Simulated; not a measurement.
# C2H7FSi2: what the fields show

```
atom    x (Å)    y (Å)    z (Å)
   F  -2.0767  -0.4700   0.8548
  Si  -0.6223  -0.1458   0.2611
  Si   1.0793  -0.5780   1.7760
   C  -0.5165   1.1650  -1.0183
   C  -0.4101  -0.2946  -1.5553
   H   0.9323   0.2546   2.9980
   H   2.3529  -0.2320   1.0907
   H   1.0988  -2.0126   2.1630
   H  -1.4229   1.6961  -1.2938
   H   0.3710   1.7829  -1.1096
   H   0.5440  -0.5879  -1.9812
   H  -1.2529  -0.6329  -2.1511
```

Geometry: PBE0-D4/def2-TZVP.

Method: RKS PBE0-D4/def2-TZVPP.

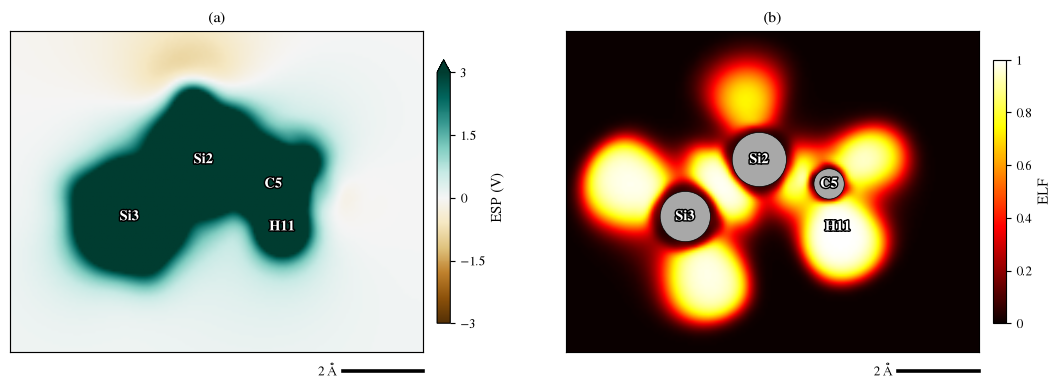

Figure 1. (a) electrostatic potential; (b) ELF on the plane of atoms Si3, Si2 and C5. Grey discs cover the atomic cores in the ELF map.

Question: Read the bonding off the picture.

Answer: The plane passes through Si, C and H nuclei. C–Si (1.83 Å): the ELF peaks at about 0.90 between the atoms, as expected for a shared electron pair. Si–Si (2.32 Å): the ELF peaks at about 1 between the atoms; a covalent bond. C–H (1.09 Å): the ELF climbs to about 1 towards the hydrogen, as it does in any bond to H; a covalent bond by its length. In this plane, outside the dense part of the molecule, the potential is most negative (−0.9 V) near F1, which lies off the plane.

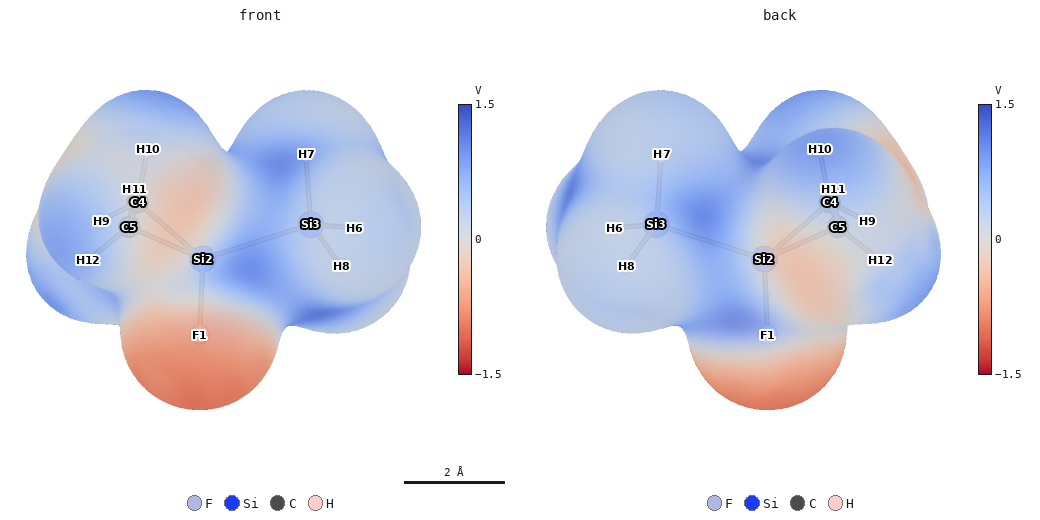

Figure 2. The molecular electrostatic potential painted on the density surface at 0.002 e/bohr³, seen from the front and from behind; red is negative and blue positive.

Question: Where is the surface potential most negative and most positive?

Answer: The most negative region (about −1.0 V) lies over F1, the most positive (about +1.1 V) over Si2 and Si3.

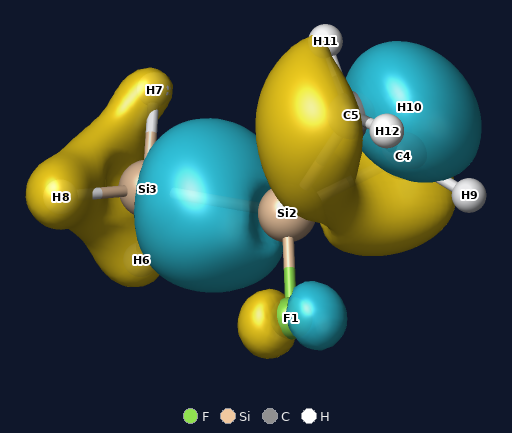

Figure 3. The HOMO−1 at ±0.1 Å⁻³ᐟ² (yellow and cyan are the two phases), seen at an oblique angle.

Question: Where does this orbital lie, and at what energy?

Answer: By Hirshfeld shares it lies mainly on C4 (about 20 %), C5 (about 20 %), Si3 (about 20 %) and Si2 (about 20 %). Its energy is −8.04 eV.

The PBE0-D4/def2-TZVPP single point behind this (12 atoms in its input) took 4.1 s on 4 threads of Arm Neoverse V1. Launch command: `dft run in.yaml --threads 4 --pin off --events-out ev --progress --plain --max-ram 10444MiB`. The host was shared, so the time is rough. The program was a development build.
